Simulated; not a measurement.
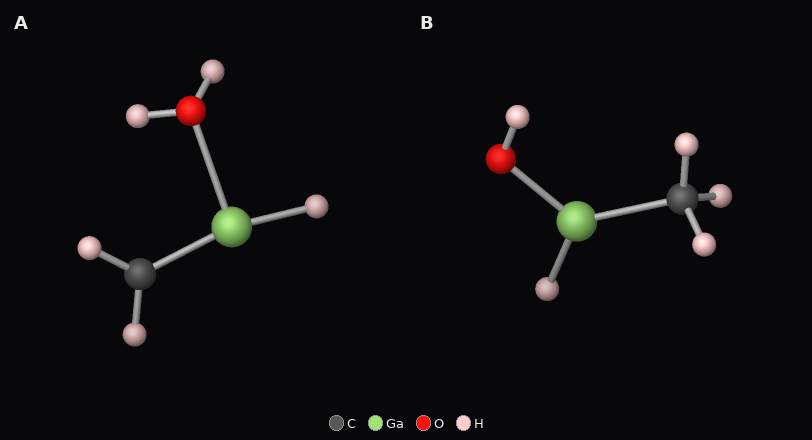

2 stationary structures of one formula. Geometries: PBE0-D4/def2-TZVP. Electronic energies: RHF-CCSD(T) (frozen core)/def2-TZVPP, without zero-point energy. No frequency run is at hand to confirm each as a minimum. Each is one conformer, not always the lowest.

Which is lowest in energy, and by how much?

B is lowest; A lies 58.1 kcal/mol above it (C1).

Give E(B) − E(A) in kcal/mol at these levels too: RHF-CCSD(T) (frozen core)/def2-TZVPP; PBE0-D4/def2-TZVPP; PBE-D4/def2-TZVPP; B3LYP-D4/def2-TZVPP; ωB97M-V/def2-TZVPP; r2SCAN-D4/def2-TZVPP; PBE0-D4/def2-TZVP.

```tsv
level	E(B) − E(A) (kcal/mol)
RHF-CCSD(T) (frozen core)/def2-TZVPP	−58.1
PBE0-D4/def2-TZVPP	−58.8
PBE-D4/def2-TZVPP	−55.7
B3LYP-D4/def2-TZVPP	−58.2
ωB97M-V/def2-TZVPP	−58.9
r2SCAN-D4/def2-TZVPP	−58.1
PBE0-D4/def2-TZVP	−59.5
```

Time and hardware: 14 timed runs behind this (inputs of 8 atoms) took 2.2 s to 2.4 min of wall time each (median 3.6 s), on 2 threads of Intel Xeon Platinum 8259CL. The hosts were shared with other jobs. The program was a development build.
